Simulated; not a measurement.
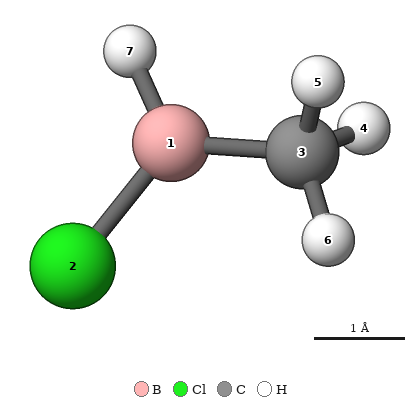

Figure 1. The input geometry (ball-and-stick view, seen at a tilt; atoms are numbered from 1 in the order of the input). Bond lengths as drawn: B–C 1.56 Å, B–Cl 1.76 Å, B–H 1.22 Å and C–H 1.11 Å.

# CH4BCl: molecular dynamics (part 1 of 6)

CH4BCl, computed with RKS PBE-D4/def2-SVP.

It belongs to a series of runs on one base structure; here: dynamics from the start. Figures and captions count atoms from 1; the log counts them from 0 in places.

Input file
```yaml
crystal:
  periodic: [false, false, false]
  atoms:
    - { symbol: B, position_ang: [0.036009, -0.037527, 0.020396] }
    - { symbol: Cl, position_ang: [-0.065239, 0.314408, 1.746099] }
    - { symbol: C, position_ang: [1.387694, 0.015589, -0.753216] }
    - { symbol: H, position_ang: [1.575877, -0.981493, -1.212643] }
    - { symbol: H, position_ang: [1.287272, 0.706406, -1.62041] }
    - { symbol: H, position_ang: [2.268298, 0.308501, -0.151183] }
    - { symbol: H, position_ang: [-1.015311, -0.325985, -0.519843] }
basis:
  gaussian: { orbitals: def2-SVP }
hamiltonian:
  xc: pbe
  dispersion: d4
md:
  timestep: 0.5
  n_steps: 300
  ensemble: nvt_nose_hoover
  temperature: 300.0
  initial_velocities: maxwell_boltzmann
  seed: 164922
  nose_hoover: { tau: 20.0, chain_length: 1 }
```

Run as:
```bash
dft run input.yaml --threads 1 --pin off --max-ram 2048MiB --backend cpu --events-out ev --progress --plain --runs-dir out
```

Log
```
Engine: dft, aarch64-unknown-linux-gnu
Functional definition: PBE
  parameter kappa = 0.804
  parameter beta = 0.06672455060314922
  exchange = pbe_x(kappa = kappa, mu = beta*pi^2/3)
  correlation = pbe_c(beta = beta)
739 factors; their error is unknown
mean field evaluation 1: about -14282.0413 eV, gradient 5.2e1 eV
mean field evaluation 2: about -14272.6805 eV, gradient 7.4e1 eV
mean field evaluation 4: about -14288.9785 eV, gradient 4.3e0 eV
mean field evaluation 8: about -14289.0309 eV, gradient 2.6e-2 eV
mean field evaluation 16: about -14289.0018 eV, gradient 3.2e-5 eV
mean field -14289.00176364 eV, -525.1111293806 hartree, gradient 3.2e-5 eV, S^2 0.000000; 0 other end points of the search recorded, 0 dependent functions left out
the calculation of the forces begins
reference -14289.00179182 eV, -525.1111304160 hartree; 16, 16 occupied and 50, 50 virtual orbitals, 739 factors
md step     0: t =     0.00 fs  T =   300.0 K  F+E_penalty+E_count = -14289.10066747 eV  E_kin = 0.193890 eV  conserved = -14288.90677747 eV  (25 SCF iters)
these checks for a lower state are left out or cut short: starts, cluster_reference, orbital_swaps, neighbouring_geometries, increment
739 factors; their error is unknown
mean field -14288.99792307 eV, -525.1109882420 hartree, gradient 1.2e-5 eV, S^2 0.000000; 0 other end points of the search recorded, 0 dependent functions left out
the calculation of the forces begins
reference -14288.99795122 eV, -525.1109892765 hartree; 16, 16 occupied and 50, 50 virtual orbitals, 739 factors
md step     1: t =     0.50 fs  T =   294.3 K  F+E_penalty+E_count = -14289.09686996 eV  E_kin = 0.190187 eV  conserved = -14288.90668338 eV  (27 SCF iters, 3 dispersion substeps)
[... from here on the SCF iterations and repeated set-up lines of each step are left out, up to the last step ...]
md step     2: t =     1.00 fs  T =   278.7 K  F+E_penalty+E_count = -14289.08662369 eV  E_kin = 0.180132 eV  conserved = -14288.90649840 eV  (28 SCF iters, 3 dispersion substeps)
md step     3: t =     1.50 fs  T =   257.6 K  F+E_penalty+E_count = -14289.07273504 eV  E_kin = 0.166479 eV  conserved = -14288.90628322 eV  (28 SCF iters, 3 dispersion substeps)
md step     4: t =     2.00 fs  T =   236.0 K  F+E_penalty+E_count = -14289.05853362 eV  E_kin = 0.152514 eV  conserved = -14288.90609495 eV  (27 SCF iters, 3 dispersion substeps)
md step     5: t =     2.50 fs  T =   218.4 K  F+E_penalty+E_count = -14289.04696708 eV  E_kin = 0.141150 eV  conserved = -14288.90597501 eV  (28 SCF iters, 3 dispersion substeps)
md step     6: t =     3.00 fs  T =   207.8 K  F+E_penalty+E_count = -14289.03993193 eV  E_kin = 0.134269 eV  conserved = -14288.90594417 eV  (28 SCF iters, 3 dispersion substeps)
md step     7: t =     3.50 fs  T =   204.8 K  F+E_penalty+E_count = -14289.03792846 eV  E_kin = 0.132378 eV  conserved = -14288.90600265 eV  (28 SCF iters, 3 dispersion substeps)
md step     8: t =     4.00 fs  T =   208.2 K  F+E_penalty+E_count = -14289.04004665 eV  E_kin = 0.134590 eV  conserved = -14288.90613272 eV  (29 SCF iters, 3 dispersion substeps)
md step     9: t =     4.50 fs  T =   214.9 K  F+E_penalty+E_count = -14289.04424574 eV  E_kin = 0.138901 eV  conserved = -14288.90630212 eV  (28 SCF iters, 3 dispersion substeps)
md step    10: t =     5.00 fs  T =   220.8 K  F+E_penalty+E_count = -14289.04787204 eV  E_kin = 0.142701 eV  conserved = -14288.90646793 eV  (29 SCF iters, 3 dispersion substeps)
md step    11: t =     5.50 fs  T =   222.0 K  F+E_penalty+E_count = -14289.04834746 eV  E_kin = 0.143455 eV  conserved = -14288.90658226 eV  (28 SCF iters, 3 dispersion substeps)
md step    12: t =     6.00 fs  T =   215.8 K  F+E_penalty+E_count = -14289.04392777 eV  E_kin = 0.139449 eV  conserved = -14288.90660225 eV  (28 SCF iters, 3 dispersion substeps)
md step    13: t =     6.50 fs  T =   201.8 K  F+E_penalty+E_count = -14289.03436415 eV  E_kin = 0.130445 eV  conserved = -14288.90650560 eV  (29 SCF iters, 3 dispersion substeps)
md step    14: t =     7.00 fs  T =   182.6 K  F+E_penalty+E_count = -14289.02122692 eV  E_kin = 0.117982 eV  conserved = -14288.90630688 eV  (28 SCF iters, 3 dispersion substeps)
md step    15: t =     7.50 fs  T =   162.7 K  F+E_penalty+E_count = -14289.00764842 eV  E_kin = 0.105128 eV  conserved = -14288.90606509 eV  (29 SCF iters, 3 dispersion substeps)
md step    16: t =     8.00 fs  T =   147.9 K  F+E_penalty+E_count = -14288.99739425 eV  E_kin = 0.095560 eV  conserved = -14288.90586923 eV  (29 SCF iters, 3 dispersion substeps)
md step    17: t =     8.50 fs  T =   142.7 K  F+E_penalty+E_count = -14288.99349414 eV  E_kin = 0.092246 eV  conserved = -14288.90580194 eV  (26 SCF iters, 3 dispersion substeps)
md step    18: t =     9.00 fs  T =   148.9 K  F+E_penalty+E_count = -14288.99698783 eV  E_kin = 0.096227 eV  conserved = -14288.90589683 eV  (28 SCF iters, 3 dispersion substeps)
md step    19: t =     9.50 fs  T =   164.2 K  F+E_penalty+E_count = -14289.00641385 eV  E_kin = 0.106121 eV  conserved = -14288.90611797 eV  (27 SCF iters, 3 dispersion substeps)
md step    20: t =    10.00 fs  T =   183.5 K  F+E_penalty+E_count = -14289.01834352 eV  E_kin = 0.118620 eV  conserved = -14288.90637695 eV  (27 SCF iters, 3 dispersion substeps)
md step    21: t =    10.50 fs  T =   200.8 K  F+E_penalty+E_count = -14289.02871382 eV  E_kin = 0.129766 eV  conserved = -14288.90657657 eV  (28 SCF iters, 3 dispersion substeps)
md step    22: t =    11.00 fs  T =   211.0 K  F+E_penalty+E_count = -14289.03431681 eV  E_kin = 0.136393 eV  conserved = -14288.90665319 eV  (28 SCF iters, 3 dispersion substeps)
md step    23: t =    11.50 fs  T =   212.2 K  F+E_penalty+E_count = -14289.03380716 eV  E_kin = 0.137123 eV  conserved = -14288.90659588 eV  (28 SCF iters, 3 dispersion substeps)
md step    24: t =    12.00 fs  T =   205.2 K  F+E_penalty+E_count = -14289.02791847 eV  E_kin = 0.132606 eV  conserved = -14288.90643934 eV  (28 SCF iters, 3 dispersion substeps)
md step    25: t =    12.50 fs  T =   193.5 K  F+E_penalty+E_count = -14289.01896880 eV  E_kin = 0.125066 eV  conserved = -14288.90624212 eV  (29 SCF iters, 3 dispersion substeps)
md step    26: t =    13.00 fs  T =   181.7 K  F+E_penalty+E_count = -14289.00997212 eV  E_kin = 0.117443 eV  conserved = -14288.90606355 eV  (29 SCF iters, 3 dispersion substeps)
md step    27: t =    13.50 fs  T =   174.0 K  F+E_penalty+E_count = -14289.00371085 eV  E_kin = 0.112487 eV  conserved = -14288.90594723 eV  (29 SCF iters, 3 dispersion substeps)
md step    28: t =    14.00 fs  T =   173.4 K  F+E_penalty+E_count = -14289.00202961 eV  E_kin = 0.112058 eV  conserved = -14288.90591487 eV  (29 SCF iters, 3 dispersion substeps)
md step    29: t =    14.50 fs  T =   180.6 K  F+E_penalty+E_count = -14289.00546565 eV  E_kin = 0.116745 eV  conserved = -14288.90596679 eV  (28 SCF iters, 3 dispersion substeps)
md step    30: t =    15.00 fs  T =   194.7 K  F+E_penalty+E_count = -14289.01321459 eV  E_kin = 0.125816 eV  conserved = -14288.90608726 eV  (29 SCF iters, 3 dispersion substeps)
md step    31: t =    15.50 fs  T =   212.6 K  F+E_penalty+E_count = -14289.02336387 eV  E_kin = 0.137425 eV  conserved = -14288.90624909 eV  (29 SCF iters, 3 dispersion substeps)
md step    32: t =    16.00 fs  T =   230.6 K  F+E_penalty+E_count = -14289.03332272 eV  E_kin = 0.149034 eV  conserved = -14288.90641673 eV  (28 SCF iters, 3 dispersion substeps)
md step    33: t =    16.50 fs  T =   244.4 K  F+E_penalty+E_count = -14289.04039579 eV  E_kin = 0.157966 eV  conserved = -14288.90654900 eV  (29 SCF iters, 3 dispersion substeps)
md step    34: t =    17.00 fs  T =   250.8 K  F+E_penalty+E_count = -14289.04244749 eV  E_kin = 0.162077 eV  conserved = -14288.90660488 eV  (29 SCF iters, 3 dispersion substeps)
md step    35: t =    17.50 fs  T =   248.2 K  F+E_penalty+E_count = -14289.03855473 eV  E_kin = 0.160398 eV  conserved = -14288.90655499 eV  (29 SCF iters, 3 dispersion substeps)
md step    36: t =    18.00 fs  T =   237.7 K  F+E_penalty+E_count = -14289.02946113 eV  E_kin = 0.153603 eV  conserved = -14288.90639794 eV  (26 SCF iters, 3 dispersion substeps)
md step    37: t =    18.50 fs  T =   222.8 K  F+E_penalty+E_count = -14289.01758767 eV  E_kin = 0.144024 eV  conserved = -14288.90617229 eV  (28 SCF iters, 3 dispersion substeps)
md step    38: t =    19.00 fs  T =   209.0 K  F+E_penalty+E_count = -14289.00642045 eV  E_kin = 0.135060 eV  conserved = -14288.90595413 eV  (28 SCF iters, 3 dispersion substeps)
md step    39: t =    19.50 fs  T =   201.2 K  F+E_penalty+E_count = -14288.99933097 eV  E_kin = 0.130029 eV  conserved = -14288.90583135 eV  (27 SCF iters, 3 dispersion substeps)
md step    40: t =    20.00 fs  T =   202.5 K  F+E_penalty+E_count = -14288.99822611 eV  E_kin = 0.130851 eV  conserved = -14288.90586162 eV  (28 SCF iters, 3 dispersion substeps)
md step    41: t =    20.50 fs  T =   212.2 K  F+E_penalty+E_count = -14289.00265699 eV  E_kin = 0.137171 eV  conserved = -14288.90603768 eV  (28 SCF iters, 3 dispersion substeps)
md step    42: t =    21.00 fs  T =   226.5 K  F+E_penalty+E_count = -14289.00990408 eV  E_kin = 0.146407 eV  conserved = -14288.90628543 eV  (28 SCF iters, 3 dispersion substeps)
md step    43: t =    21.50 fs  T =   239.5 K  F+E_penalty+E_count = -14289.01607535 eV  E_kin = 0.154786 eV  conserved = -14288.90650004 eV  (28 SCF iters, 3 dispersion substeps)
md step    44: t =    22.00 fs  T =   245.8 K  F+E_penalty+E_count = -14289.01769214 eV  E_kin = 0.158866 eV  conserved = -14288.90659804 eV  (27 SCF iters, 3 dispersion substeps)
md step    45: t =    22.50 fs  T =   242.7 K  F+E_penalty+E_count = -14289.01299253 eV  E_kin = 0.156827 eV  conserved = -14288.90655245 eV  (28 SCF iters, 3 dispersion substeps)
md step    46: t =    23.00 fs  T =   230.5 K  F+E_penalty+E_count = -14289.00240812 eV  E_kin = 0.148971 eV  conserved = -14288.90639429 eV  (28 SCF iters, 3 dispersion substeps)
md step    47: t =    23.50 fs  T =   212.6 K  F+E_penalty+E_count = -14288.98815694 eV  E_kin = 0.137376 eV  conserved = -14288.90618768 eV  (28 SCF iters, 3 dispersion substeps)
md step    48: t =    24.00 fs  T =   193.4 K  F+E_penalty+E_count = -14288.97329966 eV  E_kin = 0.124999 eV  conserved = -14288.90599797 eV  (28 SCF iters, 3 dispersion substeps)
md step    49: t =    24.50 fs  T =   177.5 K  F+E_penalty+E_count = -14288.96073206 eV  E_kin = 0.114706 eV  conserved = -14288.90586986 eV  (28 SCF iters, 3 dispersion substeps)
md step    50: t =    25.00 fs  T =   167.9 K  F+E_penalty+E_count = -14288.95245975 eV  E_kin = 0.108538 eV  conserved = -14288.90582120 eV  (28 SCF iters, 3 dispersion substeps)
md step    51: t =    25.50 fs  T =   166.1 K  F+E_penalty+E_count = -14288.94927156 eV  E_kin = 0.107370 eV  conserved = -14288.90584841 eV  (28 SCF iters, 3 dispersion substeps)
md step    52: t =    26.00 fs  T =   171.6 K  F+E_penalty+E_count = -14288.95074842 eV  E_kin = 0.110889 eV  conserved = -14288.90593624 eV  (28 SCF iters, 3 dispersion substeps)
md step    53: t =    26.50 fs  T =   182.2 K  F+E_penalty+E_count = -14288.95547860 eV  E_kin = 0.117784 eV  conserved = -14288.90606322 eV  (28 SCF iters, 3 dispersion substeps)
md step    54: t =    27.00 fs  T =   195.1 K  F+E_penalty+E_count = -14288.96139121 eV  E_kin = 0.126062 eV  conserved = -14288.90620301 eV  (29 SCF iters, 3 dispersion substeps)
md step    55: t =    27.50 fs  T =   206.5 K  F+E_penalty+E_count = -14288.96618374 eV  E_kin = 0.133456 eV  conserved = -14288.90632332 eV  (27 SCF iters, 3 dispersion substeps)
md step    56: t =    28.00 fs  T =   213.5 K  F+E_penalty+E_count = -14288.96784899 eV  E_kin = 0.137957 eV  conserved = -14288.90638752 eV  (29 SCF iters, 3 dispersion substeps)
md step    57: t =    28.50 fs  T =   214.1 K  F+E_penalty+E_count = -14288.96526512 eV  E_kin = 0.138401 eV  conserved = -14288.90636279 eV  (28 SCF iters, 3 dispersion substeps)
md step    58: t =    29.00 fs  T =   208.9 K  F+E_penalty+E_count = -14288.95871527 eV  E_kin = 0.134999 eV  conserved = -14288.90623479 eV  (29 SCF iters, 3 dispersion substeps)
md step    59: t =    29.50 fs  T =   200.5 K  F+E_penalty+E_count = -14288.95010625 eV  E_kin = 0.129574 eV  conserved = -14288.90602397 eV  (28 SCF iters, 3 dispersion substeps)
md step    60: t =    30.00 fs  T =   193.8 K  F+E_penalty+E_count = -14288.94264101 eV  E_kin = 0.125256 eV  conserved = -14288.90579305 eV  (28 SCF iters, 3 dispersion substeps)
md step    61: t =    30.50 fs  T =   194.3 K  F+E_penalty+E_count = -14288.93984342 eV  E_kin = 0.125544 eV  conserved = -14288.90563296 eV  (28 SCF iters, 3 dispersion substeps)
md step    62: t =    31.00 fs  T =   205.7 K  F+E_penalty+E_count = -14288.94415683 eV  E_kin = 0.132937 eV  conserved = -14288.90562428 eV  (28 SCF iters, 3 dispersion substeps)
md step    63: t =    31.50 fs  T =   228.5 K  F+E_penalty+E_count = -14288.95570501 eV  E_kin = 0.147709 eV  conserved = -14288.90578880 eV  (28 SCF iters, 3 dispersion substeps)
md step    64: t =    32.00 fs  T =   259.2 K  F+E_penalty+E_count = -14288.97193471 eV  E_kin = 0.167514 eV  conserved = -14288.90606541 eV  (28 SCF iters, 3 dispersion substeps)
md step    65: t =    32.50 fs  T =   291.2 K  F+E_penalty+E_count = -14288.98850075 eV  E_kin = 0.188186 eV  conserved = -14288.90633574 eV  (27 SCF iters, 3 dispersion substeps)
md step    66: t =    33.00 fs  T =   317.8 K  F+E_penalty+E_count = -14289.00103007 eV  E_kin = 0.205414 eV  conserved = -14288.90648797 eV  (28 SCF iters, 3 dispersion substeps)
md step    67: t =    33.50 fs  T =   334.9 K  F+E_penalty+E_count = -14289.00683994 eV  E_kin = 0.216423 eV  conserved = -14288.90647384 eV  (28 SCF iters, 3 dispersion substeps)
md step    68: t =    34.00 fs  T =   341.7 K  F+E_penalty+E_count = -14289.00574958 eV  E_kin = 0.220827 eV  conserved = -14288.90632277 eV  (28 SCF iters, 3 dispersion substeps)
md step    69: t =    34.50 fs  T =   341.0 K  F+E_penalty+E_count = -14288.99973276 eV  E_kin = 0.220377 eV  conserved = -14288.90611158 eV  (28 SCF iters, 3 dispersion substeps)
md step    70: t =    35.00 fs  T =   337.2 K  F+E_penalty+E_count = -14288.99181441 eV  E_kin = 0.217936 eV  conserved = -14288.90591818 eV  (28 SCF iters, 3 dispersion substeps)
md step    71: t =    35.50 fs  T =   334.7 K  F+E_penalty+E_count = -14288.98488430 eV  E_kin = 0.216335 eV  conserved = -14288.90578956 eV  (28 SCF iters, 3 dispersion substeps)
md step    72: t =    36.00 fs  T =   336.7 K  F+E_penalty+E_count = -14288.98092619 eV  E_kin = 0.217594 eV  conserved = -14288.90573641 eV  (28 SCF iters, 3 dispersion substeps)
md step    73: t =    36.50 fs  T =   344.5 K  F+E_penalty+E_count = -14288.98077913 eV  E_kin = 0.222642 eV  conserved = -14288.90574700 eV  (28 SCF iters, 3 dispersion substeps)
md step    74: t =    37.00 fs  T =   358.0 K  F+E_penalty+E_count = -14288.98425577 eV  E_kin = 0.231386 eV  conserved = -14288.90580436 eV  (28 SCF iters, 3 dispersion substeps)
md step    75: t =    37.50 fs  T =   375.9 K  F+E_penalty+E_count = -14288.99037529 eV  E_kin = 0.242920 eV  conserved = -14288.90589467 eV  (26 SCF iters, 3 dispersion substeps)
md step    76: t =    38.00 fs  T =   395.7 K  F+E_penalty+E_count = -14288.99757938 eV  E_kin = 0.255721 eV  conserved = -14288.90600562 eV  (28 SCF iters, 3 dispersion substeps)
md step    77: t =    38.50 fs  T =   414.4 K  F+E_penalty+E_count = -14289.00394310 eV  E_kin = 0.267859 eV  conserved = -14288.90612039 eV  (28 SCF iters, 3 dispersion substeps)
md step    78: t =    39.00 fs  T =   429.0 K  F+E_penalty+E_count = -14289.00746281 eV  E_kin = 0.277289 eV  conserved = -14288.90621322 eV  (28 SCF iters, 3 dispersion substeps)
md step    79: t =    39.50 fs  T =   436.8 K  F+E_penalty+E_count = -14289.00647550 eV  E_kin = 0.282275 eV  conserved = -14288.90625260 eV  (28 SCF iters, 3 dispersion substeps)
md step    80: t =    40.00 fs  T =   436.2 K  F+E_penalty+E_count = -14289.00016240 eV  E_kin = 0.281907 eV  conserved = -14288.90621096 eV  (28 SCF iters, 3 dispersion substeps)
md step    81: t =    40.50 fs  T =   427.9 K  F+E_penalty+E_count = -14288.98898012 eV  E_kin = 0.276543 eV  conserved = -14288.90607957 eV  (28 SCF iters, 3 dispersion substeps)
md step    82: t =    41.00 fs  T =   414.6 K  F+E_penalty+E_count = -14288.97479040 eV  E_kin = 0.267950 eV  conserved = -14288.90588247 eV  (27 SCF iters, 3 dispersion substeps)
md step    83: t =    41.50 fs  T =   400.7 K  F+E_penalty+E_count = -14288.96048087 eV  E_kin = 0.258943 eV  conserved = -14288.90568001 eV  (28 SCF iters, 3 dispersion substeps)
md step    84: t =    42.00 fs  T =   390.6 K  F+E_penalty+E_count = -14288.94903353 eV  E_kin = 0.252466 eV  conserved = -14288.90555194 eV  (28 SCF iters, 3 dispersion substeps)
md step    85: t =    42.50 fs  T =   387.4 K  F+E_penalty+E_count = -14288.94231258 eV  E_kin = 0.250406 eV  conserved = -14288.90555675 eV  (28 SCF iters, 3 dispersion substeps)
md step    86: t =    43.00 fs  T =   391.0 K  F+E_penalty+E_count = -14288.94018197 eV  E_kin = 0.252718 eV  conserved = -14288.90568797 eV  (28 SCF iters, 3 dispersion substeps)
md step    87: t =    43.50 fs  T =   398.4 K  F+E_penalty+E_count = -14288.94058593 eV  E_kin = 0.257484 eV  conserved = -14288.90586713 eV  (28 SCF iters, 3 dispersion substeps)
md step    88: t =    44.00 fs  T =   405.4 K  F+E_penalty+E_count = -14288.94068979 eV  E_kin = 0.261981 eV  conserved = -14288.90599193 eV  (28 SCF iters, 3 dispersion substeps)
md step    89: t =    44.50 fs  T =   408.7 K  F+E_penalty+E_count = -14288.93839104 eV  E_kin = 0.264129 eV  conserved = -14288.90600523 eV  (28 SCF iters, 3 dispersion substeps)
md step    90: t =    45.00 fs  T =   407.5 K  F+E_penalty+E_count = -14288.93320699 eV  E_kin = 0.263378 eV  conserved = -14288.90592535 eV  (27 SCF iters, 3 dispersion substeps)
md step    91: t =    45.50 fs  T =   403.2 K  F+E_penalty+E_count = -14288.92607638 eV  E_kin = 0.260565 eV  conserved = -14288.90581574 eV  (28 SCF iters, 3 dispersion substeps)
md step    92: t =    46.00 fs  T =   397.8 K  F+E_penalty+E_count = -14288.91847456 eV  E_kin = 0.257095 eV  conserved = -14288.90572910 eV  (28 SCF iters, 3 dispersion substeps)
md step    93: t =    46.50 fs  T =   393.3 K  F+E_penalty+E_count = -14288.91163094 eV  E_kin = 0.254196 eV  conserved = -14288.90567692 eV  (28 SCF iters, 3 dispersion substeps)
md step    94: t =    47.00 fs  T =   391.0 K  F+E_penalty+E_count = -14288.90631200 eV  E_kin = 0.252672 eV  conserved = -14288.90564038 eV  (26 SCF iters, 3 dispersion substeps)
md step    95: t =    47.50 fs  T =   391.6 K  F+E_penalty+E_count = -14288.90304944 eV  E_kin = 0.253105 eV  conserved = -14288.90560012 eV  (28 SCF iters, 3 dispersion substeps)
md step    96: t =    48.00 fs  T =   396.2 K  F+E_penalty+E_count = -14288.90240215 eV  E_kin = 0.256084 eV  conserved = -14288.90555509 eV  (28 SCF iters, 3 dispersion substeps)
md step    97: t =    48.50 fs  T =   405.7 K  F+E_penalty+E_count = -14288.90496854 eV  E_kin = 0.262224 eV  conserved = -14288.90552140 eV  (27 SCF iters, 3 dispersion substeps)
md step    98: t =    49.00 fs  T =   420.8 K  F+E_penalty+E_count = -14288.91115041 eV  E_kin = 0.271939 eV  conserved = -14288.90551923 eV  (28 SCF iters, 3 dispersion substeps)
md step    99: t =    49.50 fs  T =   441.2 K  F+E_penalty+E_count = -14288.92085113 eV  E_kin = 0.285139 eV  conserved = -14288.90556048 eV  (28 SCF iters, 3 dispersion substeps)
md step   100: t =    50.00 fs  T =   465.8 K  F+E_penalty+E_count = -14288.93329562 eV  E_kin = 0.301053 eV  conserved = -14288.90564297 eV  (28 SCF iters, 3 dispersion substeps)
md step   101: t =    50.50 fs  T =   492.4 K  F+E_penalty+E_count = -14288.94706810 eV  E_kin = 0.318256 eV  conserved = -14288.90575084 eV  (28 SCF iters, 3 dispersion substeps)
md step   102: t =    51.00 fs  T =   518.2 K  F+E_penalty+E_count = -14288.96036975 eV  E_kin = 0.334920 eV  conserved = -14288.90585763 eV  (28 SCF iters, 3 dispersion substeps)
md step   103: t =    51.50 fs  T =   540.4 K  F+E_penalty+E_count = -14288.97145009 eV  E_kin = 0.349253 eV  conserved = -14288.90593031 eV  (28 SCF iters, 3 dispersion substeps)
md step   104: t =    52.00 fs  T =   557.1 K  F+E_penalty+E_count = -14288.97913687 eV  E_kin = 0.360025 eV  conserved = -14288.90593747 eV  (28 SCF iters, 3 dispersion substeps)
md step   105: t =    52.50 fs  T =   567.9 K  F+E_penalty+E_count = -14288.98331868 eV  E_kin = 0.367061 eV  conserved = -14288.90586656 eV  (28 SCF iters, 3 dispersion substeps)
md step   106: t =    53.00 fs  T =   574.6 K  F+E_penalty+E_count = -14288.98511459 eV  E_kin = 0.371395 eV  conserved = -14288.90574316 eV  (28 SCF iters, 3 dispersion substeps)
```

Time and hardware: the PBE-D4/def2-SVP dynamics run behind this (7 atoms in its input) took 5.7 min of wall time on one thread of Arm Neoverse V2, with a peak memory of 0.1 GiB. The host was shared with other jobs. The program was a development build.
